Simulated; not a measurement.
# Geometry relaxation, with input and output: C$_{5}$H$_{8}$ (charge +1)

System: C$_{5}$H$_{8}$, charge +1, multiplicity 2.
Method: HF/3-21G, UHF.

The geometry was optimised with HF/3-21G. Figures and captions count atoms from 1; the log counts them from 0 in places.

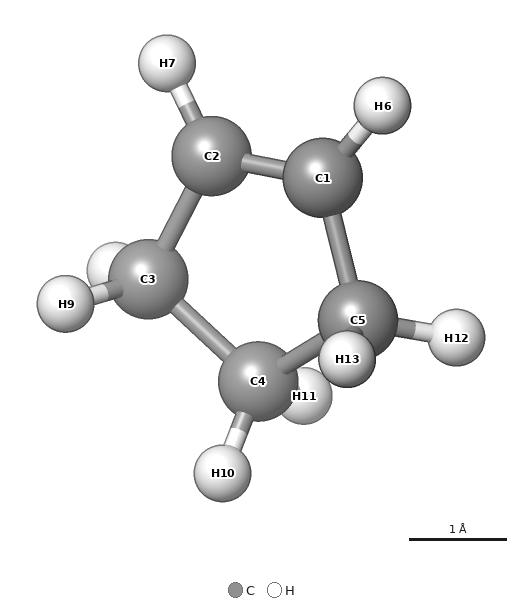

Fig. 1: The structure as given in the input (ball-and-stick view, seen at a tilt; atoms are numbered from 1 in the order of the input). Bond lengths as drawn: C–C 1.32 to 1.56 Å and C–H 1.07 to 1.09 Å.

### The input
```yaml
crystal:
  periodic: [false, false, false]
  atoms:
    - {symbol: C, position_ang: [-0.776797, 1.088930, 0.255906]}
    - {symbol: C, position_ang: [-0.720121, 0.122550, 1.149387]}
    - {symbol: C, position_ang: [0.247944, -0.982780, 0.753632]}
    - {symbol: C, position_ang: [0.568880, -0.649555, -0.738659]}
    - {symbol: C, position_ang: [0.141092, 0.840594, -0.932087]}
    - {symbol: H, position_ang: [-1.371641, 1.975815, 0.341553]}
    - {symbol: H, position_ang: [-1.261721, 0.102612, 2.073513]}
    - {symbol: H, position_ang: [-0.185969, -1.969593, 0.861043]}
    - {symbol: H, position_ang: [1.141360, -0.941952, 1.369487]}
    - {symbol: H, position_ang: [1.610953, -0.809410, -0.977621]}
    - {symbol: H, position_ang: [-0.032166, -1.279325, -1.381766]}
    - {symbol: H, position_ang: [-0.359694, 0.995453, -1.880164]}
    - {symbol: H, position_ang: [0.997862, 1.506662, -0.894233]}
basis:
  gaussian: {orbitals: 3-21G.json}
total_charge: 1
magnetization: {spin_polarized: true, initial_magnetization: 1}
hamiltonian: {xc: hf}
relax: {}
```

Hardware: 1 thread of AMD EPYC (Zen 5), 16 GiB of memory available, shared host.

Run as:
```bash
dft run input.yaml --threads 1 --pin off --max-ram 3480MiB --events-out events.jsonl --progress --plain --runs-dir runs
```

### Output
```
The last accepted step is kept in runs//last_step.txt (removed where the run ends without a failure and the disk answers)
Functional definition: HF
  name "HF"
  exchange = exact_x
  correlation = 0
870 factors; integrals over basis functions are off by at most 4.7e-4 eV
mean field evaluation 1: about -5237.6021 eV, gradient 2.2e1 eV
mean field evaluation 2: about -5237.9244 eV, gradient 2.2e1 eV
mean field evaluation 4: about -5240.8919 eV, gradient 2.6e0 eV
mean field evaluation 8: about -5241.0622 eV, gradient 1.7e-1 eV
mean field -5241.06261070 eV, -192.6054984234 hartree, gradient 3.0e-5 eV, S^2 0.755041; 0 other end points of the search recorded, 0 dependent functions left out
the calculation of the forces begins
reference -5241.06261070 eV, -192.6054984234 hartree; 19, 18 occupied and 42, 43 virtual orbitals, 870 factors
relax step   1: F+E_penalty+E_count = -5241.06261070 eV  Δ(F+E_penalty+E_count) = +0.000e0 eV  max|allowed force component| = 4.490e0 eV/Å  Δτ_max = 0.0000 Å  (41 SCF iters, accepted)
these checks for a lower state are left out or cut short: starts, cluster_reference, orbital_swaps, neighbouring_geometries, increment
870 factors; integrals over basis functions are off by at most 4.7e-4 eV
mean field evaluation 16: about -5241.3107 eV, gradient 9.7e-4 eV
mean field -5241.31067086 eV, -192.6146144660 hartree, gradient 5.6e-5 eV, S^2 0.754953; 0 other end points of the search recorded, 0 dependent functions left out
the calculation of the forces begins
reference -5241.31067086 eV, -192.6146144660 hartree; 19, 18 occupied and 42, 43 virtual orbitals, 870 factors
relax step   2: F+E_penalty+E_count = -5241.31067086 eV  Δ(F+E_penalty+E_count) = -2.481e-1 eV  max|allowed force component| = 1.190e0 eV/Å  Δτ_max = 0.0372 Å  (41 SCF iters, accepted)
these checks for a lower state are left out or cut short: starts, cluster_reference, orbital_swaps, neighbouring_geometries, increment
870 factors; integrals over basis functions are off by at most 4.6e-4 eV
mean field -5241.33245208 eV, -192.6154149114 hartree, gradient 5.0e-5 eV, S^2 0.754995; 0 other end points of the search recorded, 0 dependent functions left out
the calculation of the forces begins
reference -5241.33245208 eV, -192.6154149114 hartree; 19, 18 occupied and 42, 43 virtual orbitals, 870 factors
relax step   3: F+E_penalty+E_count = -5241.33245208 eV  Δ(F+E_penalty+E_count) = -2.178e-2 eV  max|allowed force component| = 1.636e-1 eV/Å  Δτ_max = 0.0209 Å  (40 SCF iters, accepted)
these checks for a lower state are left out or cut short: starts, cluster_reference, orbital_swaps, neighbouring_geometries, increment
870 factors; integrals over basis functions are off by at most 4.6e-4 eV
mean field evaluation 32: about -5241.3335 eV, gradient 1.4e-5 eV
mean field -5241.33352860 eV, -192.6154544727 hartree, gradient 5.0e-5 eV, S^2 0.754963; 0 other end points of the search recorded, 0 dependent functions left out
the calculation of the forces begins
reference -5241.33352860 eV, -192.6154544727 hartree; 19, 18 occupied and 42, 43 virtual orbitals, 870 factors
relax step   4: F+E_penalty+E_count = -5241.33352860 eV  Δ(F+E_penalty+E_count) = -1.077e-3 eV  max|allowed force component| = 9.483e-2 eV/Å  Δτ_max = 0.0123 Å  (39 SCF iters, accepted)
these checks for a lower state are left out or cut short: starts, cluster_reference, orbital_swaps, neighbouring_geometries, increment
870 factors; integrals over basis functions are off by at most 4.6e-4 eV
mean field -5241.33553041 eV, -192.6155280377 hartree, gradient 5.1e-5 eV, S^2 0.754975; 0 other end points of the search recorded, 0 dependent functions left out
the calculation of the forces begins
reference -5241.33553041 eV, -192.6155280377 hartree; 19, 18 occupied and 42, 43 virtual orbitals, 870 factors
relax step   5: F+E_penalty+E_count = -5241.33553041 eV  Δ(F+E_penalty+E_count) = -2.002e-3 eV  max|allowed force component| = 2.119e-2 eV/Å  Δτ_max = 0.0085 Å  (42 SCF iters, accepted)
these checks for a lower state are left out or cut short: starts, cluster_reference, orbital_swaps, neighbouring_geometries, increment
870 factors; integrals over basis functions are off by at most 4.6e-4 eV
mean field -5241.33556401 eV, -192.6155292725 hartree, gradient 5.1e-5 eV, S^2 0.754973; 0 other end points of the search recorded, 0 dependent functions left out
the calculation of the forces begins
reference -5241.33556401 eV, -192.6155292725 hartree; 19, 18 occupied and 42, 43 virtual orbitals, 870 factors
relax step   6: F+E_penalty+E_count = -5241.33556401 eV  Δ(F+E_penalty+E_count) = -3.360e-5 eV  max|allowed force component| = 1.182e-2 eV/Å  Δτ_max = 0.0017 Å  (40 SCF iters, accepted)
these checks for a lower state are left out or cut short: starts, cluster_reference, orbital_swaps, neighbouring_geometries, increment
870 factors; integrals over basis functions are off by at most 4.6e-4 eV
mean field -5241.33557111 eV, -192.6155295334 hartree, gradient 5.1e-5 eV, S^2 0.754973; 0 other end points of the search recorded, 0 dependent functions left out
the calculation of the forces begins
reference -5241.33557111 eV, -192.6155295334 hartree; 19, 18 occupied and 42, 43 virtual orbitals, 870 factors
relax step   7: F+E_penalty+E_count = -5241.33557111 eV  Δ(F+E_penalty+E_count) = -7.099e-6 eV  max|allowed force component| = 2.257e-3 eV/Å  Δτ_max = 0.0008 Å  (42 SCF iters, accepted)
870 factors; integrals over basis functions are off by at most 4.6e-4 eV
mean field evaluation 64: about -5240.8590 eV, gradient 7.4e0 eV
```

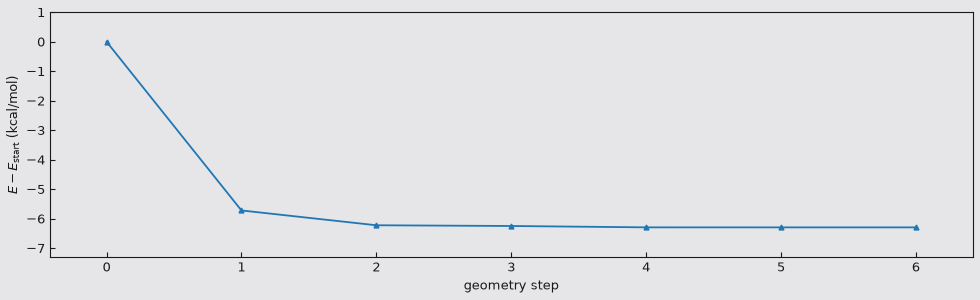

Fig. 2: Progress of the relaxation, step by step (the first geometry is step 0 here and step 1 in the log).

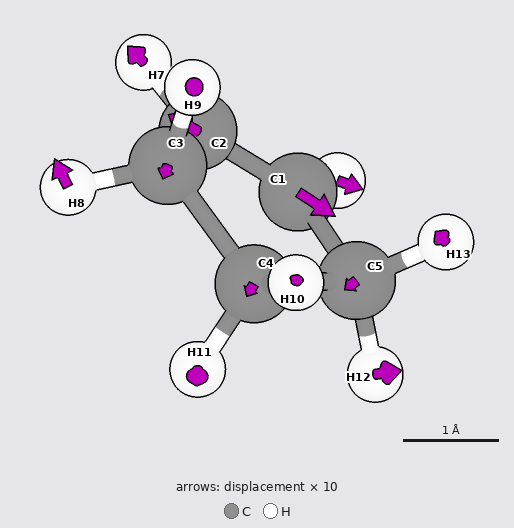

Fig. 3: The starting structure with the displacements as pink arrows, magnified 10 times (ball-and-stick view, seen at a tilt). The two geometries are laid on each other by the best rigid fit. The largest moves after the best rigid fit, 0.048 Å, are those of C1 and C2. Largest moves by element: C 0.048 Å, H 0.035 Å. Distances before and after: C1–C2 1.317 → 1.408 Å, C1–C5 1.522 → 1.489 Å, C3–H9 1.086 → 1.092 Å. Among the angles that change: C5–C1–H6 122.2° → 124.9°, C1–C5–H13 110.4° → 107.9°, C4–C5–H12 111.8° → 114.0°. Over 6 geometry steps the energy falls by 6.29 kcal/mol. The largest force component goes from 4.5 to 0.0023 eV/Å. (Atoms are counted from 1 in the order of the input.)

```
mean field -5241.33557111 eV, -192.6155295334 hartree, gradient 5.1e-5 eV, S^2 0.754973; 1 other end points of the search recorded, 0 dependent functions left out
the calculation of the forces begins
reference -5241.33557111 eV, -192.6155295334 hartree; 19, 18 occupied and 42, 43 virtual orbitals, 870 factors
Total energy: -5241.33557111 eV, -192.6155295334 hartree
Atom 0 at    -0.764798     1.116331     0.218110 Å, force     0.000200    -0.001030     0.000098 eV/Å
Atom 1 at    -0.704265     0.083584     1.172906 Å, force     0.000082     0.000138    -0.001083 eV/Å
Atom 2 at     0.236572    -0.987674     0.741849 Å, force     0.000448    -0.000699     0.000614 eV/Å
Atom 3 at     0.562362    -0.659975    -0.749513 Å, force     0.000176    -0.002076    -0.002257 eV/Å
Atom 4 at     0.130126     0.828519    -0.937248 Å, force     0.000351     0.000676    -0.000713 eV/Å
Atom 5 at    -1.364598     1.998675     0.324021 Å, force    -0.000135     0.000369    -0.000077 eV/Å
Atom 6 at    -1.252360     0.083787     2.094371 Å, force    -0.000095    -0.000102     0.000376 eV/Å
Atom 7 at    -0.184002    -1.975461     0.895057 Å, force    -0.000042     0.000295    -0.000556 eV/Å
Atom 8 at     1.126905    -0.926633     1.371800 Å, force     0.000212     0.000825     0.000281 eV/Å
Atom 9 at     1.608192    -0.801428    -0.968817 Å, force    -0.000534     0.000753     0.000852 eV/Å
Atom 10 at    -0.018294    -1.296447    -1.401141 Å, force    -0.000919     0.001201     0.001357 eV/Å
Atom 11 at    -0.360136     1.029844    -1.883393 Å, force     0.000013    -0.000584     0.000270 eV/Å
Atom 12 at     0.984278     1.506879    -0.878011 Å, force     0.000242     0.000233     0.000838 eV/Å
Dipole moment:    -0.300066     0.297407     0.340713 e Å
```

### Trajectory as extended XYZ (Å, eV, eV/Å), 7 frames, from step=1 to step=7
```
13
Properties=species:S:1:pos:R:3:forces:R:3 step=1 energy=-5241.06261
C    -0.7768    1.0889    0.2559    0.3097   4.0139  -4.2235
C    -0.7201    0.1226    1.1494    0.8083  -4.4896   3.6381
C     0.2479   -0.9828    0.7536   -0.4046   0.4524  -0.5177
C     0.5689   -0.6496   -0.7387    0.1057  -0.1410  -0.1591
C     0.1411    0.8406   -0.9321   -0.3446  -0.5753   0.4321
H    -1.3716    1.9758    0.3416   -0.0950   0.0096   0.0594
H    -1.2617    0.1026    2.0735   -0.0976   0.0524   0.0198
H    -0.1860   -1.9696    0.8610   -0.0918   0.0476   0.2417
H     1.1414   -0.9420    1.3695   -0.0289   0.1142   0.2289
H     1.6110   -0.8094   -0.9776   -0.0973   0.0465   0.0565
H    -0.0322   -1.2793   -1.3818    0.0735   0.0210   0.0180
H    -0.3597    0.9955   -1.8802   -0.1025   0.2311   0.0721
H     0.9979    1.5067   -0.8942   -0.0349   0.2172   0.1337
13
Properties=species:S:1:pos:R:3:forces:R:3 step=2 energy=-5241.31067
C    -0.7605    1.1139    0.2337    0.1263   0.7956  -1.1433
C    -0.7011    0.0995    1.1715    0.2430  -1.1902   0.6930
C     0.2450   -0.9897    0.7432   -0.3339   0.3206  -0.0321
C     0.5713   -0.6607   -0.7509   -0.0245   0.0272   0.0310
C     0.1383    0.8305   -0.9396   -0.3105  -0.0774   0.3359
H    -1.3673    1.9945    0.3135   -0.0007  -0.0087   0.1041
H    -1.2546    0.0735    2.0895   -0.0075   0.1041  -0.0003
H    -0.2016   -1.9667    0.8934    0.0649  -0.0125  -0.0068
H     1.1255   -0.9342    1.3814    0.0943  -0.0299   0.0162
H     1.6157   -0.8086   -0.9770   -0.0254   0.0304   0.0344
H    -0.0157   -1.2953   -1.4001    0.0188   0.0182   0.0185
H    -0.3770    1.0264   -1.8738    0.0642  -0.0017  -0.0168
H     0.9818    1.5169   -0.8847    0.0911   0.0244  -0.0340
13
Properties=species:S:1:pos:R:3:forces:R:3 step=3 energy=-5241.33245
C    -0.7729    1.1131    0.2169    0.1469   0.1480  -0.1419
C    -0.7124    0.0821    1.1701    0.1636  -0.1436   0.1269
C     0.2366   -0.9901    0.7408   -0.1606   0.0997  -0.0242
C     0.5643   -0.6597   -0.7493    0.0208  -0.0173  -0.0200
C     0.1301    0.8276   -0.9397   -0.1525  -0.0419   0.1065
H    -1.3544    2.0087    0.3216   -0.0452  -0.0717   0.0266
H    -1.2415    0.0813    2.1036   -0.0510   0.0291  -0.0664
H    -0.1898   -1.9760    0.8927    0.0359  -0.0058  -0.0116
H     1.1239   -0.9276    1.3731    0.0035  -0.0025   0.0203
H     1.6119   -0.7964   -0.9636   -0.0056  -0.0093  -0.0097
H    -0.0113   -1.2983   -1.4036    0.0060   0.0035   0.0034
H    -0.3658    1.0272   -1.8838    0.0361  -0.0089  -0.0088
H     0.9812    1.5080   -0.8787    0.0021   0.0207  -0.0011
13
Properties=species:S:1:pos:R:3:forces:R:3 step=4 energy=-5241.33353
C    -0.7627    1.1189    0.2208   -0.0490  -0.0757  -0.0253
C    -0.7022    0.0862    1.1755   -0.0515  -0.0221  -0.0740
C     0.2337   -0.9859    0.7392    0.0585  -0.0948   0.0511
C     0.5627   -0.6625   -0.7522   -0.0071   0.0832   0.0905
C     0.1276    0.8255   -0.9355    0.0496   0.0620  -0.0935
H    -1.3624    2.0010    0.3263    0.0093   0.0202   0.0001
H    -1.2501    0.0860    2.0967    0.0105  -0.0009   0.0195
H    -0.1812   -1.9765    0.8885   -0.0315   0.0187   0.0401
H     1.1199   -0.9220    1.3756    0.0349  -0.0240  -0.0401
H     1.6088   -0.8038   -0.9715    0.0026   0.0214   0.0230
H    -0.0143   -1.3003   -1.4056   -0.0296   0.0113   0.0141
H    -0.3571    1.0236   -1.8851   -0.0325   0.0366   0.0237
H     0.9773    1.5099   -0.8727    0.0357  -0.0359  -0.0293
13
Properties=species:S:1:pos:R:3:forces:R:3 step=5 energy=-5241.33553
C    -0.7651    1.1166    0.2185    0.0084  -0.0049  -0.0127
C    -0.7046    0.0839    1.1732    0.0085  -0.0118  -0.0065
C     0.2358   -0.9877    0.7410    0.0042  -0.0007   0.0211
C     0.5627   -0.6600   -0.7495   -0.0163  -0.0073  -0.0069
C     0.1294    0.8277   -0.9373    0.0028   0.0212   0.0006
H    -1.3632    2.0001    0.3239   -0.0048  -0.0004   0.0043
H    -1.2508    0.0836    2.0957   -0.0050   0.0041   0.0002
H    -0.1847   -1.9754    0.8939   -0.0031  -0.0027   0.0012
H     1.1258   -0.9267    1.3717   -0.0016  -0.0019  -0.0027
H     1.6087   -0.8002   -0.9676    0.0096  -0.0005  -0.0012
H    -0.0165   -1.2972   -1.4021    0.0021   0.0063   0.0067
H    -0.3607    1.0287   -1.8834   -0.0033   0.0012  -0.0023
H     0.9832    1.5068   -0.8780   -0.0016  -0.0026  -0.0019
13
Properties=species:S:1:pos:R:3:forces:R:3 step=6 energy=-5241.33556
C    -0.7647    1.1164    0.2182   -0.0010   0.0024  -0.0011
C    -0.7042    0.0836    1.1729   -0.0007  -0.0013   0.0025
C     0.2363   -0.9878    0.7420    0.0032  -0.0010  -0.0118
C     0.5625   -0.6601   -0.7497   -0.0011   0.0095   0.0104
C     0.1298    0.8287   -0.9374    0.0038  -0.0114  -0.0020
H    -1.3643    1.9988    0.3242   -0.0003  -0.0004   0.0004
H    -1.2521    0.0840    2.0945   -0.0004   0.0004  -0.0004
H    -0.1844   -1.9756    0.8951   -0.0008   0.0018  -0.0006
H     1.1267   -0.9271    1.3719    0.0006   0.0014   0.0011
H     1.6085   -0.8010   -0.9683    0.0005  -0.0003  -0.0004
H    -0.0176   -1.2967   -1.4015   -0.0038  -0.0012  -0.0011
H    -0.3605    1.0299   -1.8835   -0.0006  -0.0007   0.0018
H     0.9840    1.5070   -0.8784    0.0007   0.0010   0.0014
13
Properties=species:S:1:pos:R:3:forces:R:3 step=7 energy=-5241.33557
C    -0.7648    1.1163    0.2181    0.0002  -0.0010   0.0001
C    -0.7043    0.0836    1.1729    0.0001   0.0001  -0.0011
C     0.2366   -0.9877    0.7418    0.0004  -0.0007   0.0006
C     0.5624   -0.6600   -0.7495    0.0002  -0.0021  -0.0023
C     0.1301    0.8285   -0.9372    0.0004   0.0007  -0.0007
H    -1.3646    1.9987    0.3240   -0.0001   0.0004  -0.0001
H    -1.2524    0.0838    2.0944   -0.0001  -0.0001   0.0004
H    -0.1840   -1.9755    0.8951    0.0000   0.0003  -0.0006
H     1.1269   -0.9266    1.3718    0.0002   0.0008   0.0003
H     1.6082   -0.8014   -0.9688   -0.0005   0.0008   0.0009
H    -0.0183   -1.2964   -1.4011   -0.0009   0.0012   0.0014
H    -0.3601    1.0298   -1.8834    0.0000  -0.0006   0.0003
H     0.9843    1.5069   -0.8780    0.0002   0.0002   0.0008
```

### Key numbers

```json
{"quantity": "outcome", "value": "converged"}
{"quantity": "total energy", "value": "−192.615530 hartree"}
{"quantity": "basis functions", "value": "61"}
{"quantity": "largest force", "value": "0.003 eV/Å"}
{"quantity": "⟨S²⟩", "value": "0.755"}
{"quantity": "SCF solution under orbital rotations", "value": "stable"}
{"quantity": "wall time", "value": "4.2 s"}
{"quantity": "peak memory", "value": "0.16 GiB"}
```
